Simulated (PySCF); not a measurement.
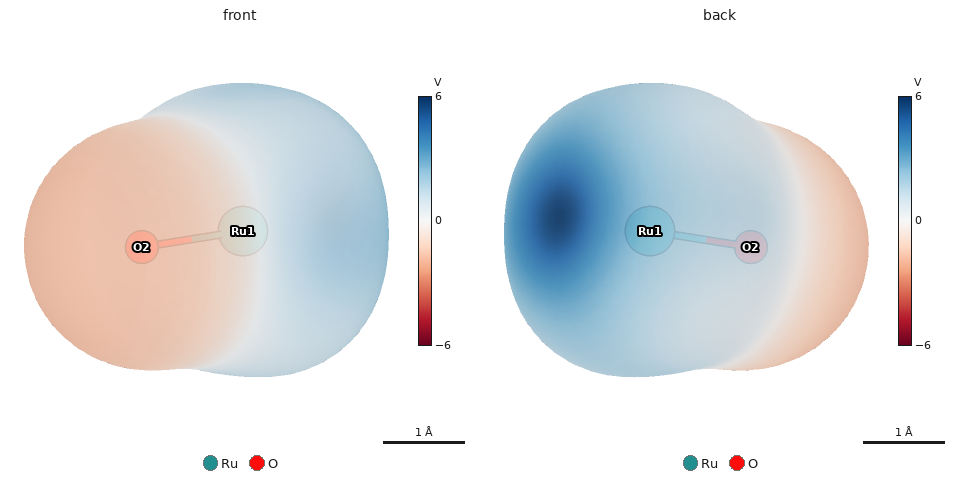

Figure. RuO (quintet). The electrostatic potential painted on the density surface at 0.004 e/bohr³, seen from the front and from behind; the colour scale runs from red (negative) to blue (positive).

Core potentials replace the inner electrons of Ru.

Theory: PBE0/def2-TZVPPD, non-relativistic Hamiltonian with scalar-relativistic core potentials where named, at a bond length of 1.693 Å (PySCF 2.14.0).

```xyz
2

Ru    0.0000    0.0000   -0.2297
O     0.0000    0.0000    1.4633
```

> Which sites attract a positive test charge, and which a negative one?

A positive charge is drawn to the negative regions and a negative charge to the positive ones. The most negative region (about −1.7 V) lies over O2, the most positive (about +5.7 V) over Ru1. O2 is a likely acceptor of a hydrogen bond.
